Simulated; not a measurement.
**Sc4Be: one candidate of a structure search**

The task: take a trial cell of Sc4Be to zero force and stress.

Method: DFT PBE, scalar-relativistic, plane waves, PAW.

## 1. The structure to begin with

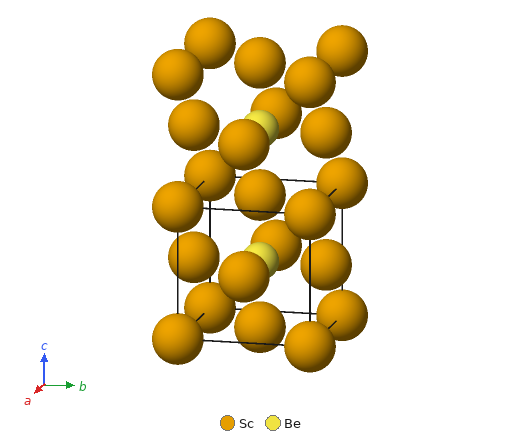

The starting structure, seen slightly off an axis (scandium amber, beryllium yellow). 1×1×2 cells are drawn. Atoms on the faces are drawn again on the opposite ones.

As a file:

```cif
data_structure
_symmetry_space_group_name_H-M 'P 1'
_symmetry_Int_Tables_number 1
_cell_length_a 4.5340
_cell_length_b 4.5340
_cell_length_c 4.5340
_cell_angle_alpha 90.000
_cell_angle_beta 90.000
_cell_angle_gamma 90.000
_cell_volume 93.21
loop_
_atom_site_label
_atom_site_type_symbol
_atom_site_fract_x
_atom_site_fract_y
_atom_site_fract_z
_atom_site_occupancy
Sc1 Sc 0.00000 0.50000 0.50000 1
Sc2 Sc 0.50000 0.00000 0.50000 1
Sc3 Sc 0.50000 0.50000 0.00000 1
Sc4 Sc 0.00000 0.00000 0.00000 1
Be1 Be 0.50000 0.50000 0.50000 1
```

A structure generator made this guess: random cell by space group and Wyckoff sites (Pm-3m, No. 221). Lengths come from tabulated atomic sizes and are only a guess.

## 2. Probe: one point on a coarse mesh

Contents of input.yaml:

```yaml
crystal:
  lattice:
    - [4.53400319, 0.0, 0.0]
    - [0.0, 4.53400319, 0.0]
    - [0.0, 0.0, 4.53400319]
  atoms:
    - { symbol: Sc, position: [0.0, 0.5, 0.5] }
    - { symbol: Sc, position: [0.5, 0.0, 0.5] }
    - { symbol: Sc, position: [0.5, 0.5, 0.0] }
    - { symbol: Sc, position: [0.0, 0.0, 0.0] }
    - { symbol: Be, position: [0.5, 0.5, 0.5] }
basis:
  ecutwfc: 420
kpoints:
  mp_grid: { grid: [4, 4, 4] }
hamiltonian:
  xc: pbe
scf:
  occupations: { method: gaussian, width: 0.1 }
  lower_state_search: "off"
output:
  forces: true
  stress: true
  eigenvalues: true
```

Started as:

```
$ dft run input.yaml --threads 1 --pin off --max-ram 2048MiB --backend cpu --events-out ev --progress --plain --runs-dir out
```

Output (excerpt; [...] marks lines left out):

```text
[...]
SCF converged after 7 iterations
Free energy (F): -8633.450899 eV
[...]
E sigma→0 (E₀):  -8633.442035 eV
Entropy (-TS):   -0.017728 eV (-3.546 meV/atom)
Fermi energy:    10.670207 eV
[...]
--- Forces (eV/Å), atoms counted from 1 ---
  atom   1  Sc     0.00000000     0.00000000     0.00000000
  atom   2  Sc    -0.00000000    -0.00000000    -0.00000000
  atom   3  Sc     0.00000000    -0.00000000    -0.00000000
  atom   4  Sc    -0.00000000     0.00000000     0.00000000
  atom   5  Be     0.00000000    -0.00000000     0.00000000
[...]
--- Stress (GPa, compression-positive) ---
       18.652066       0.000000       0.000000
        0.000000      18.652066       0.000000
        0.000000       0.000000      18.652066
  P = ⅓ Tr σ = 18.6521 GPa (186.521 kbar)
--- Band table (eV; the first three rows and the last of 10) ---
[...]
```

It took 1.8 s on 1 thread of Arm Neoverse V1, shared host; peak memory 0.33 GiB.

From the probe: pressure 18.7 GPa, largest force 0.00 eV/Å, gap on this mesh none (metal). A cheap, loose relaxation comes first.

## 3. Rough relaxation on the coarse mesh

Edit input.yaml of step 2 so:

```diff
@@ -24 +24,6 @@
   eigenvalues: true
+relax:
+  adjacent_minimum: "off"
+  f_tol: 0.04
+  max_steps: 70
+  cell: { stress_tol: 0.4 }
```

Started as:

```
$ dft run input.yaml --threads 1 --pin off --max-ram 2048MiB --backend cpu --events-out ev --progress --plain --runs-dir out
```

Output:

```text
Warning: RAYON_NUM_THREADS=1 ignored (pool sized by the plan → 1); use --threads N
Engine: dft, aarch64-unknown-linux-gnu
Pseudopotentials: kind: paw
Pseudopotential: Sc, paw, valence charge 11, recommended cutoff 420 eV (normal), Sc.paw
Pseudopotential: Be, paw, valence charge 2, recommended cutoff 420 eV (normal), Be.paw
Functional definition: PBE
  parameter kappa = 0.804
  parameter beta = 0.06672455060314922
  exchange = pbe_x(kappa = kappa, mu = beta*pi^2/3)
  correlation = pbe_c(beta = beta)
Crystal: 5 atoms, lattice volume = 93.206 Å³
Basis set: ecut = 420 eV, 1839 PW (Γ), exchange–correlation on 64×64×64 points (8 copies of the dense FFT grid, shifted against one another)
Bands: 28, of which v1, the nominal top of the filled ones, is band 23 counted from 1 (22 counted from 0)
Symmetry: 48 space group operations
Space group: Pm-3m (ITA 221), of the structure as read, at distance tolerance 4.5e-5 Å
k-points: 10 of 64
Non-local potential: Sc, projectors of the file, l = 0: 3, l = 1: 2, l = 2: 3, l = 3: 1
Non-local potential: Be, projectors of the file, l = 0: 2, l = 1: 2, l = 2: 1
PAW form: soft (Blöchl's): semilocal exchange-correlation on the pseudo side does not see the compensation charge
PAW one-centre angular grid: Sc, 590 points (default); XC on 64 Gauss nodes
PAW one-centre angular grid: Be, 110 points (default); XC on 64 Gauss nodes
Initial density: superposition of atomic densities (neutral atoms: chi_scale 0, normalization atom), corrected by the library's trained network
Initial wavefunctions: pseudopotential atomic-orbital guess
Functional: x = pbe(κ = 0.804, μ = 0.2195149727645171), c = pbe(β = 0.06672455060314922)
SCF iter   1: F=—  HF=-8633.450241 eV  |F-HF|=—  |Δ(HF+E_count)|=         —  Δρ=4.96e-3  dr2=3.09e-2  ethr=1.77e-3  ⟨swp⟩=5.2  Hψ=1130  notcnv=0
preconditioner: auto → Kerker (q_TF=auto, 2.425 Å⁻¹)  [metal: Δε(μ)=0.042 eV  Ē_g=2.378 eV  σ=0.100 eV  W_gap=0.23  n_scr=26 (ndim 8)  ℏωp=14.4 eV  f_vac=0.000  D(μ)=3.48/eV (n_scr^D=26)]
SCF iter   2: F=—  HF=-8633.450886 eV  |F-HF|=—  |Δ(HF+E_count)|=   6.45e-4  Δρ=2.90e-3  dr2=7.40e-3  ethr=6.72e-5  ⟨swp⟩=1.8  Hψ=385  notcnv=0
SCF iter   3: F=—  HF=-8633.451005 eV  |F-HF|=—  |Δ(HF+E_count)|=   1.19e-4  Δρ=1.21e-3  dr2=1.45e-3  ethr=1.61e-5  ⟨swp⟩=2.0  Hψ=330  notcnv=0
SCF iter   4: F=—  HF=-8633.451140 eV  |F-HF|=—  |Δ(HF+E_count)|=   1.35e-4  Δρ=3.03e-4  dr2=1.07e-4  ethr=3.16e-6  ⟨swp⟩=1.7  Hψ=303  notcnv=0
SCF iter   5: F=—  HF=-8633.451139 eV  |F-HF|=—  |Δ(HF+E_count)|=   1.41e-6  Δρ=1.18e-4  dr2=3.28e-5  ethr=2.33e-7  ⟨swp⟩=2.0  Hψ=348  notcnv=0
SCF iter   6: F=—  HF=-8633.450899 eV  |F-HF|=—  |Δ(HF+E_count)|=   2.40e-4  Δρ=2.96e-5  dr2=8.21e-7  ethr=7.14e-8  ⟨swp⟩=1.9  Hψ=315  notcnv=0
SCF iter   7: F=-8633.450899 eV  HF=-8633.450899 eV  |F-HF|=8.05e-9  |Δ(HF+E_count)|=   2.31e-8  Δρ=6.28e-6  dr2=3.28e-8  ethr=2.17e-10  ⟨swp⟩=5.4  Hψ=1077  notcnv=0
SCF 1 converged in 7 iterations: F = -8633.450899 eV  dr2 = 3.28e-8
relax step   1: F+E_penalty+E_count = -8633.45089928 eV  Δ(F+E_penalty+E_count) = +0.000e0 eV  max|allowed force component| = 1.541e-28 eV/Å  Δτ_max = 0.0000 Å  P = +18.652 GPa  Ω = 93.206 Å³  (7 SCF iters, dr2 threshold 1.00e-7 eV, accepted)
Crystal: 5 atoms, lattice volume = 107.513 Å³
Basis set: ecut = 420 eV, 2103 PW (Γ), exchange–correlation on 64×64×64 points (8 copies of the dense FFT grid, shifted against one another)
Initial density: handed on by an earlier stage of this run
Initial wavefunctions: those handed on with the density
SCF iter   1: F=—  HF=-8634.674955 eV  |F-HF|=—  |Δ(HF+E_count)|=         —  Δρ=1.97e-2  dr2=1.62e0  ethr=3.10e-3  ⟨swp⟩=7.6  Hψ=1161  notcnv=0
preconditioner: auto → Kerker (q_TF=auto, 2.368 Å⁻¹)  [metal: Δε(μ)=0.002 eV  Ē_g=2.145 eV  σ=0.100 eV  W_gap=0.01  n_scr=26 (ndim 8)  ℏωp=13.4 eV  f_vac=0.000  D(μ)=5.13/eV (n_scr^D=32)]
SCF iter   2: F=—  HF=-8634.501708 eV  |F-HF|=—  |Δ(HF+E_count)|=   1.73e-1  Δρ=6.25e-3  dr2=1.84e-1  ethr=3.10e-3  ⟨swp⟩=1.8  Hψ=372  notcnv=0  defer=1
SCF iter   3: F=—  HF=-8634.476767 eV  |F-HF|=—  |Δ(HF+E_count)|=   2.49e-2  Δρ=1.10e-3  dr2=2.34e-3  ethr=4.01e-4  ⟨swp⟩=2.0  Hψ=359  notcnv=0  defer=1
SCF iter   4: F=—  HF=-8634.476410 eV  |F-HF|=—  |Δ(HF+E_count)|=   3.57e-4  Δρ=3.28e-4  dr2=9.77e-5  ethr=5.09e-6  ⟨swp⟩=2.0  Hψ=330  notcnv=0  defer=1
SCF iter   5: F=—  HF=-8634.476645 eV  |F-HF|=—  |Δ(HF+E_count)|=   2.35e-4  Δρ=6.61e-5  dr2=5.87e-6  ethr=2.12e-7  ⟨swp⟩=2.3  Hψ=399  notcnv=0  defer=1
SCF iter   6: F=—  HF=-8634.476645 eV  |F-HF|=—  |Δ(HF+E_count)|=   2.16e-7  Δρ=1.70e-5  dr2=5.65e-7  ethr=1.09e-9  ⟨swp⟩=6.7  Hψ=1139  notcnv=0
SCF iter   7: F=-8634.476645 eV  HF=-8634.476645 eV  |F-HF|=1.46e-11  |Δ(HF+E_count)|=   6.37e-8  Δρ=2.87e-6  dr2=5.24e-9  ethr=1.09e-9  ⟨swp⟩=3.6  Hψ=798  notcnv=0
SCF 2 converged in 7 iterations: F = -8634.476645 eV  dr2 = 5.24e-9
relax step   2: F+E_penalty+E_count = -8634.47664540 eV  Δ(F+E_penalty+E_count) = -1.026e0 eV  max|allowed force component| = 1.917e-29 eV/Å  Δτ_max = 0.0000 Å  P = +5.613 GPa  Ω = 107.513 Å³  energy of the carried Pulay correction = -2.572e-3 eV  (7 SCF iters, dr2 threshold 5.00e-7 eV, accepted)
Crystal: 5 atoms, lattice volume = 115.103 Å³
Basis set: ecut = 420 eV, 2301 PW (Γ), exchange–correlation on 64×64×64 points (8 copies of the dense FFT grid, shifted against one another)
iter 1 solved again at ethr=6.60e-4 eV; its pass at ethr=3.10e-3 eV (dr2=3.03e-1 eV) is discarded
SCF iter   1: F=—  HF=-8634.668345 eV  |F-HF|=—  |Δ(HF+E_count)|=         —  Δρ=8.08e-3  dr2=3.05e-1  ethr=6.60e-4  ⟨swp⟩=1.0  Hψ=1573  notcnv=0
preconditioner: auto → Kerker (q_TF=auto, 2.342 Å⁻¹)  [metal: Δε(μ)=0.062 eV  Ē_g=2.113 eV  σ=0.100 eV  W_gap=0.34  n_scr=26 (ndim 8)  ℏωp=13.0 eV  f_vac=0.000  D(μ)=4.98/eV (n_scr^D=32)]
SCF iter   2: F=—  HF=-8634.634433 eV  |F-HF|=—  |Δ(HF+E_count)|=   3.39e-2  Δρ=2.34e-3  dr2=2.81e-2  ethr=6.60e-4  ⟨swp⟩=2.0  Hψ=336  notcnv=0
SCF iter   3: F=—  HF=-8634.630183 eV  |F-HF|=—  |Δ(HF+E_count)|=   4.25e-3  Δρ=6.05e-4  dr2=8.31e-4  ethr=6.11e-5  ⟨swp⟩=2.0  Hψ=329  notcnv=0
SCF iter   4: F=—  HF=-8634.630024 eV  |F-HF|=—  |Δ(HF+E_count)|=   1.59e-4  Δρ=1.62e-4  dr2=2.72e-5  ethr=1.81e-6  ⟨swp⟩=2.0  Hψ=350  notcnv=0
SCF iter   5: F=—  HF=-8634.630772 eV  |F-HF|=—  |Δ(HF+E_count)|=   7.48e-4  Δρ=3.46e-5  dr2=2.31e-6  ethr=5.91e-8  ⟨swp⟩=2.2  Hψ=369  notcnv=0
SCF iter   6: F=-8634.630772 eV  HF=-8634.630772 eV  |F-HF|=1.42e-8  |Δ(HF+E_count)|=   8.87e-8  Δρ=5.69e-6  dr2=4.87e-8  ethr=1.09e-9  ⟨swp⟩=5.9  Hψ=1108  notcnv=0
SCF 3 converged in 6 iterations: F = -8634.630772 eV  dr2 = 4.87e-8
relax step   3: F+E_penalty+E_count = -8634.63077185 eV  Δ(F+E_penalty+E_count) = -1.541e-1 eV  max|allowed force component| = 3.213e-29 eV/Å  Δτ_max = 0.0000 Å  P = +1.154 GPa  Ω = 115.103 Å³  energy of the carried Pulay correction = -3.717e-3 eV  (6 SCF iters, dr2 threshold 5.00e-7 eV, accepted)
Crystal: 5 atoms, lattice volume = 117.244 Å³
iter 1 solved again at ethr=4.26e-5 eV; its pass at ethr=3.10e-3 eV (dr2=1.96e-2 eV) is discarded
SCF iter   1: F=—  HF=-8634.640378 eV  |F-HF|=—  |Δ(HF+E_count)|=         —  Δρ=2.01e-3  dr2=1.93e-2  ethr=4.26e-5  ⟨swp⟩=1.0  Hψ=1452  notcnv=0
preconditioner: auto → Kerker (q_TF=auto, 2.334 Å⁻¹)  [metal: Δε(μ)=0.047 eV  Ē_g=2.125 eV  σ=0.100 eV  W_gap=0.26  n_scr=26 (ndim 8)  ℏωp=12.8 eV  f_vac=0.000  D(μ)=5.64/eV (n_scr^D=56)]
SCF iter   2: F=—  HF=-8634.638291 eV  |F-HF|=—  |Δ(HF+E_count)|=   2.09e-3  Δρ=9.95e-4  dr2=1.88e-3  ethr=4.20e-5  ⟨swp⟩=1.7  Hψ=306  notcnv=0
SCF iter   3: F=—  HF=-8634.637979 eV  |F-HF|=—  |Δ(HF+E_count)|=   3.12e-4  Δρ=3.39e-4  dr2=5.84e-4  ethr=4.09e-6  ⟨swp⟩=2.1  Hψ=347  notcnv=0
SCF iter   4: F=—  HF=-8634.637895 eV  |F-HF|=—  |Δ(HF+E_count)|=   8.40e-5  Δρ=1.11e-4  dr2=4.44e-5  ethr=1.27e-6  ⟨swp⟩=1.8  Hψ=310  notcnv=0
SCF iter   5: F=—  HF=-8634.638796 eV  |F-HF|=—  |Δ(HF+E_count)|=   9.00e-4  Δρ=2.51e-5  dr2=1.57e-6  ethr=9.66e-8  ⟨swp⟩=2.0  Hψ=314  notcnv=0
SCF iter   6: F=-8634.638796 eV  HF=-8634.638796 eV  |F-HF|=1.91e-8  |Δ(HF+E_count)|=   6.29e-8  Δρ=5.02e-6  dr2=4.63e-8  ethr=1.09e-9  ⟨swp⟩=5.2  Hψ=1058  notcnv=0
SCF 4 converged in 6 iterations: F = -8634.638796 eV  dr2 = 4.63e-8
relax step   4: F+E_penalty+E_count = -8634.63879569 eV  Δ(F+E_penalty+E_count) = -8.024e-3 eV  max|allowed force component| = 1.864e-29 eV/Å  Δτ_max = 0.0000 Å  P = +0.105 GPa  Ω = 117.244 Å³  energy of the carried Pulay correction = -4.018e-3 eV  (6 SCF iters, dr2 threshold 5.00e-7 eV, accepted)
Basis set: ecut = 420 eV, 2301 PW (Γ), exchange–correlation on 72×72×72 points (8 copies of the dense FFT grid, shifted against one another)
Initial wavefunctions: pseudopotential atomic-orbital guess (no wavefunctions were taken with the density)
iter 1 solved again at ethr=3.51e-6 eV; its pass at ethr=3.10e-3 eV (dr2=1.62e-3 eV) is discarded
SCF iter   1: F=—  HF=-8634.642347 eV  |F-HF|=—  |Δ(HF+E_count)|=         —  Δρ=2.18e-4  dr2=7.03e-6  ethr=3.51e-6  ⟨swp⟩=2.9  Hψ=1629  notcnv=0
eigensolver tolerance schedule: the retry pair's looser diagonalisation over-reported the residual by 228.82 of it (diagonalisation noise at 0.35 of the residual, at the tolerance the schedule requests for it); recorded, not acted on — ethr = c·dr2/N_el stays at c = 1.0e-1
preconditioner: auto → Kerker (q_TF=auto, 2.334 Å⁻¹)  [metal: Δε(μ)=0.094 eV  Ē_g=2.131 eV  σ=0.100 eV  W_gap=0.43  n_scr=26 (ndim 8)  ℏωp=12.8 eV  f_vac=0.000  D(μ)=5.83/eV (n_scr^D=56)]
SCF iter   2: F=—  HF=-8634.642234 eV  |F-HF|=—  |Δ(HF+E_count)|=   1.13e-4  Δρ=1.17e-4  dr2=1.99e-6  ethr=1.53e-8  ⟨swp⟩=2.4  Hψ=439  notcnv=0
SCF iter   3: F=—  HF=-8634.642240 eV  |F-HF|=—  |Δ(HF+E_count)|=   6.26e-6  Δρ=4.16e-6  dr2=1.18e-8  ethr=4.32e-9  ⟨swp⟩=2.5  Hψ=485  notcnv=0
SCF iter   4: F=-8634.642240 eV  HF=-8634.642240 eV  |F-HF|=8.37e-10  |Δ(HF+E_count)|=   4.44e-9  Δρ=1.10e-6  dr2=1.64e-9  ethr=6.96e-12  ⟨swp⟩=4.4  Hψ=883  notcnv=0
SCF 5 converged in 4 iterations: F = -8634.642240 eV  dr2 = 1.64e-9
relax step   5: F+E_penalty+E_count = -8634.64224021 eV  Δ(F+E_penalty+E_count) = -3.445e-3 eV  max|allowed force component| = 1.302e-29 eV/Å  Δτ_max = 0.0000 Å  P = +0.118 GPa  Ω = 117.244 Å³  stress off target by 1.18e-1 GPa  SCF on the basis re-selected at this cell (its energy is not comparable with the rows above)  (4 SCF iters)
basis re-selected at this cell: Δ(F+E_penalty+E_count) = -3.445e-3 eV, ΔP = +0.013 GPa vs the last step (what re-selecting the basis moved, of the pressure what is left beyond the Pulay correction that the steps carried, after the strain that the cell walked since its last selection, with what the two solves' SCF thresholds leave and, on support functions, any second-order correction that the steps lacked; it is no measure of the basis error at this ecutwfc). The dense FFT grid was sized anew with the basis: this SCF ran on 36×36×36 points, the steps before it on 32×32×32, so part of this shift can come from that change (see relax.cell in the input reference). This SCF's stress stands 1.18e-1 GPa from its target on what of the cell is left free (relax.cell.stress_tol is 4.00e-1 GPa) and its largest allowed force component is 1.30e-29 eV/Å (relax.f_tol is 4.00e-2 eV/Å): within both
SCF converged after 4 iterations
Free energy (F): -8634.642240 eV
Harris-Foulkes:  -8634.642240 eV  (|F-HF|=8.37e-10)
Internal energy: -8634.613107 eV  (E = F + TS)
E sigma→0 (E₀):  -8634.627674 eV
Entropy (-TS):   -0.029133 eV (-5.827 meV/atom)
Fermi energy:    8.022776 eV
--- Per-component energies (eV) ---
  E_band       = -727.305694
  E_kinetic    = 1057.663603
  E_local      = -3600.930260  (includes V_loc(G=0)·N_el)
  E_nonlocal   = 336.698566
  E_hartree    = 1238.468297
  E_xc         = -434.025928
  E_vxc        = -533.234385  (∫ρ·V_xc dr)
  E_paw        = -3880.908901  (= ΣΔE_a)
  E_vpaw       = -464.441087  (= ΣTr[D̂ρ^β])
  E_aug_tail   = 0.000035  (compensation charges beyond the density's cutoff)
  E_ewald      = -3351.578519
  E_smearing   = -0.029133  (= −TS)
  E_closure    = 0.000000  (closes the sum)
  Σ components = -8634.642240   (vs F -8634.642240, Δ=0.00e0)
--- Forces (eV/Å), atoms counted from 1 ---
  atom   1  Sc     0.00000000     0.00000000    -0.00000000
  atom   2  Sc     0.00000000    -0.00000000    -0.00000000
  atom   3  Sc     0.00000000    -0.00000000     0.00000000
  atom   4  Sc    -0.00000000    -0.00000000     0.00000000
  atom   5  Be     0.00000000     0.00000000     0.00000000
  max |Σ_I F_I| component: 2.96e-29 eV/Å
--- Stress (GPa, compression-positive) ---
        0.118480       0.000000       0.000000
        0.000000       0.118480       0.000000
        0.000000       0.000000       0.118480
  P = ⅓ Tr σ = 0.1185 GPa (1.185 kbar)
--- Band table (eV; the first three rows and the last of 10) ---
  k-point 0: bands = ["-42.0914", "-41.4314", "-41.4029", "-41.4029", "-20.6965", "-20.6965", "-20.6965", "-20.1193", "-20.1193", "-20.1193", "-20.0675", "-20.0675", "-20.0675", "-19.9224", "-19.9224", "-19.9224", "2.4441", "5.6374", "6.8652", "6.8652", "7.6035", "7.6035", "7.6035", "8.3110", "8.3110", "8.3110", "9.4294", "9.4294"]
  k-point 1: bands = ["-42.0912", "-41.4279", "-41.4066", "-41.4029", "-20.6942", "-20.6942", "-20.6933", "-20.1112", "-20.1112", "-20.1084", "-20.0709", "-20.0709", "-20.0686", "-19.9389", "-19.9298", "-19.9298", "2.8466", "5.5181", "6.6380", "7.1615", "7.5334", "7.5334", "7.8232", "8.1345", "8.2699", "8.2699", "9.0997", "9.5550"]
  k-point 2: bands = ["-42.0911", "-41.4221", "-41.4125", "-41.4028", "-20.6918", "-20.6918", "-20.6901", "-20.1013", "-20.1013", "-20.0947", "-20.0755", "-20.0755", "-20.0696", "-19.9582", "-19.9377", "-19.9377", "3.6185", "4.6124", "6.9825", "7.4611", "7.4611", "7.5528", "8.0144", "8.2498", "8.2498", "8.3966", "8.4209", "9.5854"]
  k-point 9: bands = ["-42.0909", "-41.4125", "-41.4125", "-41.4125", "-20.7026", "-20.7026", "-20.7026", "-20.1311", "-20.1311", "-20.1311", "-20.1022", "-20.0176", "-20.0176", "-20.0176", "-19.8848", "-19.8848", "5.5673", "5.5673", "5.5673", "5.8299", "6.5174", "7.9997", "7.9997", "7.9997", "8.5571", "8.5571", "8.5571", "9.2310"]
--- Relaxed structure (4 steps of the walk, 4 accepted, 1 SCFs on fresh bases) ---
  F+E_penalty+E_count = -8634.64224021 eV   max|allowed force component| = 1.302e-29 eV/Å   (the final SCF, on the basis selected at the relaxed cell)
  cell:  # Å, volume = 117.2439 Å³
    - [4.8943699047629, -3.0654384948163503e-33, -3.2098832406453926e-33]
    - [-3.193833824442166e-33, 4.8943699047629, 0.0]
    - [-2.69630192214213e-33, 0.0, 4.8943699047629]
  atoms:
    - { symbol: Sc, position: [5.068978348694722e-34, 0.5, 0.5] }
    - { symbol: Sc, position: [0.5, -1.8973270914102919e-34, 0.5] }
    - { symbol: Sc, position: [0.5, 0.5, 1.0194593326980236e-34] }
    - { symbol: Sc, position: [8.325584550372554e-34, -2.0389186653971566e-34, 1.6990988878283764e-35] }
    - { symbol: Be, position: [0.5, 0.5, 0.5] }
```

It took 10 s on 1 thread of Arm Neoverse V1, shared host; peak memory 0.36 GiB.

The steps of the relaxation:

| step | E - E(step 1) (eV/cell) | largest force component (eV/Å) | pressure (GPa) | volume (Å³) |
| --- | --- | --- | --- | --- |
| 1 | 0.0000 | 0.0000 | 18.65 | 93.21 |
| 2 | -1.0257 | 0.0000 | 5.61 | 107.51 |
| 3 | -1.1799 | 0.0000 | 1.15 | 115.10 |
| 4 | -1.1879 | 0.0000 | 0.11 | 117.24 |
| 5 | -1.1913 | 0.0000 | 0.12 | 117.24 |

Step 1 is the start. Step 5 repeats the geometry before it on a plane-wave basis chosen anew for that cell, so its energy need not be comparable with the rows above.

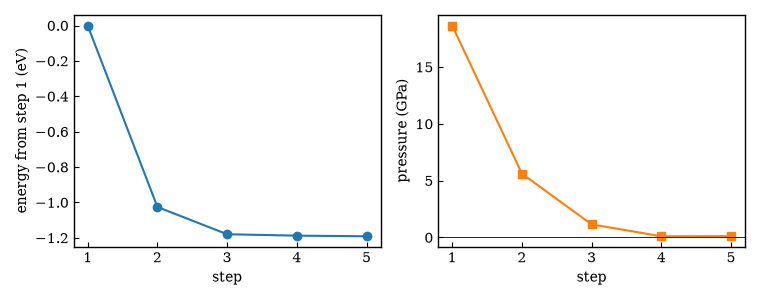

Energy and pressure along the relaxation.

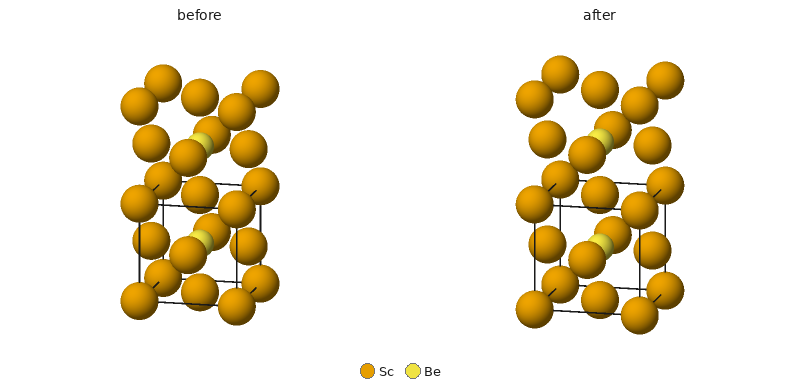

Before and after, at one scale.

|  | before | after | change |
| --- | --- | --- | --- |
| a (Å) | 4.534 | 4.894 | +7.9 % |
| b (Å) | 4.534 | 4.894 | +7.9 % |
| c (Å) | 4.534 | 4.894 | +7.9 % |
| volume (Å³/atom) | 18.64 | 23.45 | +25.8 % |
| shortest distance (Å) | 2.267 | 2.447 | +7.9 % |
| space group (0.01 Å) | Pm-3m | Pm-3m | same |

The run keeps the 48 symmetry operations of the start, so it could not have lowered the symmetry.

(Part 1 of 2 ends here.)
